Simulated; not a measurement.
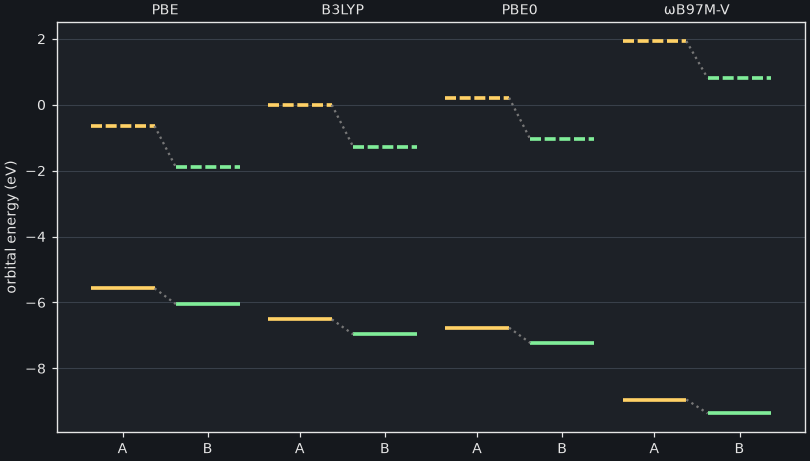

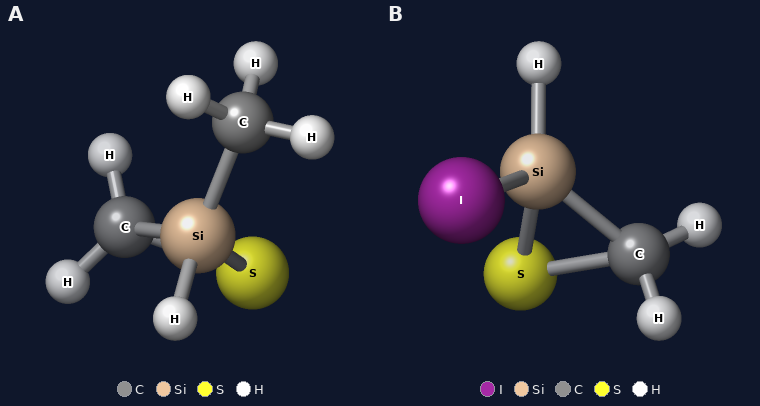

One change: A, C₂H₆SSi (SMILES C[Si@H]1CS1), becomes B, CH₃ISSi (SMILES I[Si@H]1CS1). CH₃ on Si is replaced by I. HOMO (solid) and LUMO (dashed) computed in def2-TZVPP at PBE0-D4/def2-TZVP geometries, both minima by their frequencies, gas phase. Empty levels above zero depend strongly on the basis.

> What does the change do to HOMO and LUMO?

PBE: the HOMO falls by 0.48 eV, the LUMO falls by 1.25 eV, and the separation goes from 4.93 to 4.15 eV. B3LYP: the HOMO falls by 0.45 eV, the LUMO falls by 1.27 eV, and the separation goes from 6.51 to 5.70 eV. PBE0: the HOMO falls by 0.46 eV, the LUMO falls by 1.26 eV, and the separation goes from 6.98 to 6.18 eV. ωB97M-V: the HOMO falls by 0.42 eV, the LUMO falls by 1.12 eV, and the separation goes from 10.88 to 10.17 eV.

> Do the functionals agree on the effect?

They agree on the direction for both levels; the HOMO shift lies between −0.48 and −0.42 eV and the LUMO shift between −1.27 and −1.12 eV, while the separations themselves differ by up to 6.0 eV between functionals.

Caveats: core potentials past krypton; spin-orbit coupling is left out, and with I it can shift these values.
